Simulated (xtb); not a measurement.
# C2H2F2N (SMILES [N]=CC(F)F) at GFN1-xTB

Wanted: a geometry optimisation of C2H2F2N. 

The results are computed with xtb 6.7.1.

1 further run of the same task is left out (set aside as unsound or not needed).

## (1) The molecule

The species is C2H2F2N (7 atoms), meant as a doublet with charge 0. SMILES: `[N]=CC(F)F`. All atoms were displaced at random from a relaxed shape. The run starts from this shape.

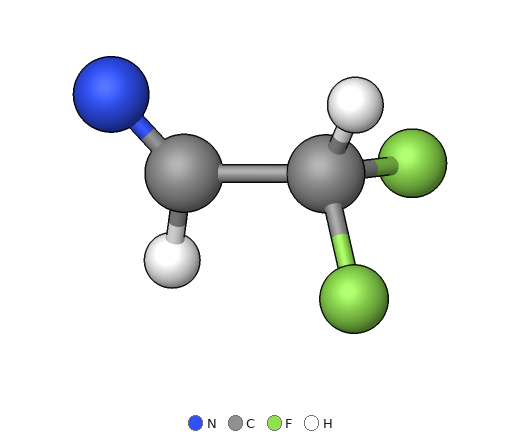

The structure, seen from a chosen angle (nitrogen blue, carbon grey, fluorine green, hydrogen white).

## (2) A structure relaxation at GFN1-xTB

xtb.inp

```
$opt
   hessian=lindh
$end
```

coord

```
$coord
     -3.054232054404     -0.770932669802      1.866747054950  n
     -1.181834718341      0.175234303537      1.377137913321  c
      0.491593354060     -0.305474228046     -1.015123079626  c
      2.804051212765     -1.623350330099     -0.374694895991  f
      1.279892606948      2.192913784061     -2.093495292644  f
      0.002192082305      1.414365517976      2.699700536163  h
     -0.324749434517     -1.284673614043     -2.581025735536  h
$end
```

Run with:

```bash
$ xtb coord --input xtb.inp --chrg 0 -u 1 --gfn 1 -o normal -P 1 > out.txt 2> xtb.err
```

The program printed:

```text
* xtb version 6.7.1
   ID    Z sym.   atoms
    1    7 n      1
    2    6 c      2, 3
    3    9 f      4, 5
    4    1 h      6, 7

           -------------------------------------------------
          |                Calculation Setup                |
           -------------------------------------------------

          program call               : xtb coord --input xtb.inp --chrg 0 -u 1 --gfn 1 -o normal -P 1
          coordinate file            : coord
          omp threads                :                     1

           -------------------------------------------------
          |                 G F N 1 - x T B                 |
           -------------------------------------------------

      * Hamiltonian:
        H0-scaling (s, p, d)           1.850000    2.250000    2.000000
        zeta-weighting                 0.000000
      * Dispersion:
        s8                             2.400000
        a1                             0.630000
        a2                             5.000000
        s9                             0.000000
      * Repulsion:
        kExp                           1.500000
        rExp                           1.000000
      * Coulomb:
        alpha                          2.000000
        third order                    atomic
        anisotropic                    false
      * Halogen bond correction:
        rad-scale                      1.300000
        damping                        0.440000

          ...................................................
          :                      SETUP                      :
          :.................................................:
          :  # basis functions                  24          :
          :  # atomic orbitals                  24          :
          :  # shells                           14          :
          :  # electrons                        29          :
          :  # halogen bonds                     0          :
          :  max. iterations                   250          :
          :  Hamiltonian                  GFN1-xTB          :
          :  restarted?                      false          :
          :  GBSA solvation                  false          :
          :  PC potential                    false          :
          :  electronic temp.          300.0000000     K    :
          :  accuracy                    1.0000000          :
          :  -> integral cutoff          0.2500000E+02      :
          :  -> integral neglect         0.1000000E-07      :
          :  -> SCF convergence          0.1000000E-05 Eh   :
          :  -> wf. convergence          0.2000000E-04 e    :
          :  Broyden damping             0.4000000          :
          :  net charge                          0          :
          :  unpaired electrons                  1          :
          ...................................................

 iter      E             dE          RMSdq      gap      omega  full diag
   1    -18.7318142 -0.187318E+02  0.694E+00    3.53       0.0  T
   2    -18.7850543 -0.532402E-01  0.415E+00    3.54       1.0  T
   3    -18.7849778  0.765380E-04  0.153E+00    3.52       1.0  T
[... 5 lines of this table left out ...]
   9    -18.7870180 -0.147125E-09  0.415E-05    3.52     910.5  T

   *** convergence criteria satisfied after 9 iterations ***

         #    Occupation            Energy/Eh            Energy/eV
      -------------------------------------------------------------
         1        2.0000           -0.8789458             -23.9173
       ...           ...                  ...                  ...
         9        2.0000           -0.5662869             -15.4095
        10        2.0000           -0.5636289             -15.3371
        11        2.0000           -0.5546148             -15.0918
[... 8 lines of this table left out ...]
        20                         -0.1291814              -3.5152
       ...                                ...                  ...
        24                          1.1277337              30.6872
      -------------------------------------------------------------
                  HL-Gap            0.1293159 Eh            3.5189 eV
             Fermi-level           -0.4121906 Eh          -11.2163 eV

 SCC (total)                   0 d,  0 h,  0 min,  0.004 sec
 SCC setup                      ...        0 min,  0.000 sec (  1.552%)
 Dispersion                     ...        0 min,  0.000 sec (  0.638%)
 classical contributions        ...        0 min,  0.000 sec (  0.276%)
 integral evaluation            ...        0 min,  0.001 sec ( 24.011%)
 iterations                     ...        0 min,  0.001 sec ( 28.503%)
 molecular gradient             ...        0 min,  0.002 sec ( 42.537%)
 printout                       ...        0 min,  0.000 sec (  2.297%)

[... 3 lines left out ...]
         :: total energy             -18.640879044400 Eh    ::
[... 38 lines left out ...]
          :   energy convergence         0.5000000E-05 Eh   :
          :   grad. convergence          0.1000000E-02 Eh/α :
[... 26 lines left out ...]
 * total energy  :   -18.6408790 Eh     change       -0.6092904E-11 Eh
[... 16 lines left out ...]
 * total energy  :   -18.6689508 Eh     change       -0.2807178E-01 Eh
[... 16 lines left out ...]
 * total energy  :   -18.6732932 Eh     change       -0.4342330E-02 Eh
[... 18 lines left out ...]
 * total energy  :   -18.6749309 Eh     change       -0.1637739E-02 Eh
[... 16 lines left out ...]
 * total energy  :   -18.6753667 Eh     change       -0.4357697E-03 Eh
[... 18 lines left out ...]
 * total energy  :   -18.6754908 Eh     change       -0.1241315E-03 Eh
[... 17 lines left out ...]
 * total energy  :   -18.6755105 Eh     change       -0.1966624E-04 Eh
[... 17 lines left out ...]
 * total energy  :   -18.6755280 Eh     change       -0.1752790E-04 Eh
[... 16 lines left out ...]
 * total energy  :   -18.6755336 Eh     change       -0.5615494E-05 Eh
[... 16 lines left out ...]
 * total energy  :   -18.6755366 Eh     change       -0.2988285E-05 Eh
[... 4 lines left out ...]
   *** GEOMETRY OPTIMIZATION CONVERGED AFTER 10 ITERATIONS ***
[... 2 lines left out ...]
 total energy gain   :        -0.0346576 Eh      -21.7479 kcal/mol
[... 15 lines left out ...]
 final structure:
[... 32 lines left out ...]
          |                Final Singlepoint                |
[... 19 lines left out ...]
          :  -> SCF convergence          0.1000000E-05 Eh   :
          :  -> wf. convergence          0.2000000E-04 e    :
[... 5 lines left out ...]
 iter      E             dE          RMSdq      gap      omega  full diag
   1    -18.7910966 -0.187911E+02  0.964E-06    3.05       0.0  T
   2    -18.7910966 -0.273559E-12  0.362E-06    3.05   10429.6  T
   3    -18.7910966 -0.355271E-13  0.726E-07    3.05   52034.5  T

   *** convergence criteria satisfied after 3 iterations ***

         #    Occupation            Energy/Eh            Energy/eV
      -------------------------------------------------------------
         1        2.0000           -0.9052806             -24.6339
       ...           ...                  ...                  ...
         9        2.0000           -0.5819021             -15.8344
        10        2.0000           -0.5708655             -15.5340
        11        2.0000           -0.5683822             -15.4665
[... 8 lines of this table left out ...]
        20                          0.0036378               0.0990
       ...                                ...                  ...
        24                          0.7098679              19.3165
      -------------------------------------------------------------
                  HL-Gap            0.1120649 Eh            3.0494 eV
             Fermi-level           -0.4102079 Eh          -11.1623 eV

 SCC (total)                   0 d,  0 h,  0 min,  0.003 sec
 SCC setup                      ...        0 min,  0.000 sec (  1.426%)
 Dispersion                     ...        0 min,  0.000 sec (  0.430%)
 classical contributions        ...        0 min,  0.000 sec (  0.172%)
 integral evaluation            ...        0 min,  0.001 sec ( 31.467%)
 iterations                     ...        0 min,  0.000 sec ( 10.597%)
 molecular gradient             ...        0 min,  0.001 sec ( 53.372%)
 printout                       ...        0 min,  0.000 sec (  2.326%)

         :::::::::::::::::::::::::::::::::::::::::::::::::::::
         ::                     SUMMARY                     ::
         :::::::::::::::::::::::::::::::::::::::::::::::::::::
         :: total energy             -18.675536596238 Eh    ::
         :: gradient norm              0.000943727954 Eh/a0 ::
         :: HOMO-LUMO gap              3.049442069058 eV    ::
         ::.................................................::
         :: SCC energy               -18.791096567499 Eh    ::
         :: -> electrostatic           0.052622056240 Eh    ::
         :: repulsion energy           0.117120342342 Eh    ::
         :: dispersion energy         -0.001560371080 Eh    ::
         :: halogen bond corr.         0.000000000000 Eh    ::
         :: add. restraining           0.000000000000 Eh    ::
         :: total charge              -0.000000000000 e     ::
         :::::::::::::::::::::::::::::::::::::::::::::::::::::

           -------------------------------------------------
          |                Property Printout                |
           -------------------------------------------------

    * Orbital Energies and Occupations

         #    Occupation            Energy/Eh            Energy/eV
      -------------------------------------------------------------
         1        2.0000           -0.9052806             -24.6339
       ...           ...                  ...                  ...
         3        2.0000           -0.7780723             -21.1724
         4        2.0000           -0.7096808             -19.3114
         5        2.0000           -0.6721887             -18.2912
[... 18 lines of this table left out ...]
        24                          0.7098679              19.3165
      -------------------------------------------------------------
                  HL-Gap            0.1120649 Eh            3.0494 eV
             Fermi-level           -0.4102079 Eh          -11.1623 eV

  Mulliken/CM5 charges         n(s)   n(p)   n(d)
     1n    -0.26507 -0.38761   1.700  3.565  0.000
     2c     0.15750  0.21025   1.034  2.808  0.000
     3c     0.44583  0.43813   1.038  2.516  0.000
     4f    -0.24782 -0.27344   1.816  5.432  0.000
     5f    -0.24920 -0.27496   1.816  5.433  0.000
     6h     0.09151  0.15751   0.908  0.000  0.000
     7h     0.06725  0.13011   0.933  0.000  0.000

Wiberg/Mayer (AO) data.
largest (>0.10) Wiberg bond orders for each atom

 ---------------------------------------------------------------------------
     #   Z sym  total        # sym  WBO       # sym  WBO       # sym  WBO
 ---------------------------------------------------------------------------
     1   7 n    2.399 --     2 c    2.163
     2   6 c    3.974 --     1 n    2.163     6 h    0.896     3 c    0.876
     3   6 c    3.784 --     7 h    0.949     4 f    0.932     5 f    0.932
                             2 c    0.876
     4   9 f    1.060 --     3 c    0.932
     5   9 f    1.058 --     3 c    0.932
     6   1 h    0.991 --     2 c    0.896
     7   1 h    1.021 --     3 c    0.949
 ---------------------------------------------------------------------------

Topologies differ in total number of bonds
Writing topology from bond orders to xtbtopo.mol

 dipole moment from electron density (au)
     X       Y       Z
   0.2885   0.1642  -0.0822  total (Debye):    0.869

           -------------------------------------------------
          |                Geometry Summary                 |
           -------------------------------------------------

      molecular mass/u    :       78.0408628
   center of mass at/Å    :        0.1767394      -0.0027914      -0.1203058
  moments of inertia/u·Å² :        0.5292226E+02   0.1237415E+03   0.1603985E+03
rotational constants/cm⁻¹ :        0.3185358E+00   0.1362326E+00   0.1050984E+00

 * 5 selected distances

     #   Z          #   Z                                           value/Å
     1   7 n        2   6 c                                       1.2234249
     3   6 c        4   9 f                                       1.3430738
     3   6 c        5   9 f                                       1.3432100 (max)
     2   6 c        6   1 h                                       1.0940452 (min)
     3   6 c        7   1 h                                       1.0969463

 * 3 distinct bonds (by element types)

   Z      Z             #   av. dist./Å        max./Å        min./Å
   1 H    6 C           2     1.0954957     1.0969463     1.0940452
   6 C    7 N           1     1.2234249     1.2234249     1.2234249
   6 C    9 F           2     1.3431419     1.3432100     1.3430738

optimized geometry written to: xtbopt.coord

           -------------------------------------------------
          | TOTAL ENERGY              -18.675536596238 Eh   |
          | GRADIENT NORM               0.000943727954 Eh/α |
          | HOMO-LUMO GAP               3.049442069058 eV   |
           -------------------------------------------------

------------------------------------------------------------------------
------------------------------------------------------------------------
 total:
 * wall-time:     0 d,  0 h,  0 min,  0.043 sec
 *  cpu-time:     0 d,  0 h,  0 min,  0.043 sec
 * ratio c/w:     1.000 speedup
 SCF:
 * wall-time:     0 d,  0 h,  0 min,  0.004 sec
 *  cpu-time:     0 d,  0 h,  0 min,  0.004 sec
 * ratio c/w:     1.000 speedup
 ANC optimizer:
 * wall-time:     0 d,  0 h,  0 min,  0.034 sec
 *  cpu-time:     0 d,  0 h,  0 min,  0.034 sec
 * ratio c/w:     1.000 speedup
```

Standard error:

```text
normal termination of xtb
```

Run time: 0.064 s. Hardware: 1 thread of Intel Xeon Platinum 8488C (Sapphire Rapids), shared host.

Steps, from the record of the run:

```
step  energy from the first frame kept (eV)
   0                                 0.0000
   1                                -0.7639
   2                                -0.8820
   3                                -0.9266
   4                                -0.9385
   5                                -0.9418
   6                                -0.9424
   7                                -0.9428
   8                                -0.9430
   9                                -0.9431
```

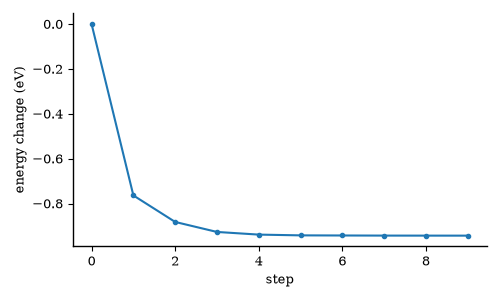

Energy along the run.

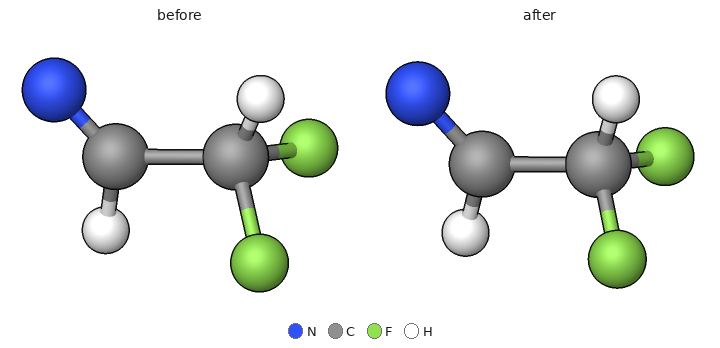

Before and after, at one scale.

After the run. Bond lengths: N1–C2 1.223 Å, C2–C3 1.537 Å, C3–F4 1.343 Å, C3–F5 1.343 Å, C2–H6 1.094 Å, C3–H7 1.097 Å. Angles: N1–C2–C3 122.4°, C2–C3–F4 108.5°, C2–C3–F5 108.6°, F4–C3–F5 107.9°, N1–C2–H6 125.5°, C3–C2–H6 112.1°, C2–C3–H7 113.6°, F4–C3–H7 109.0°, F5–C3–H7 109.0°.

## (3) What came out

Level: GFN1-xTB.

| quantity | value |
| --- | --- |
| total energy at the end | -18.67554 Eh |
| dipole moment | 0.87 D |
| HOMO energy (partly filled) | -11.24 eV |
| LUMO energy | -8.19 eV |
| dispersion energy | -4.10 kJ/mol |

In words: At the final geometry: Bond lengths: N1–C2 1.223 Å, C2–C3 1.537 Å, C3–F4 1.343 Å, C3–F5 1.343 Å, C2–H6 1.094 Å, C3–H7 1.097 Å. Angles: N1–C2–C3 122.4°, C2–C3–F4 108.5°, C2–C3–F5 108.6°, F4–C3–F5 107.9°, N1–C2–H6 125.5°, C3–C2–H6 112.1°, C2–C3–H7 113.6°, F4–C3–H7 109.0°, F5–C3–H7 109.0°. The optimisation took 10 steps and changed the energy by -0.943 eV.
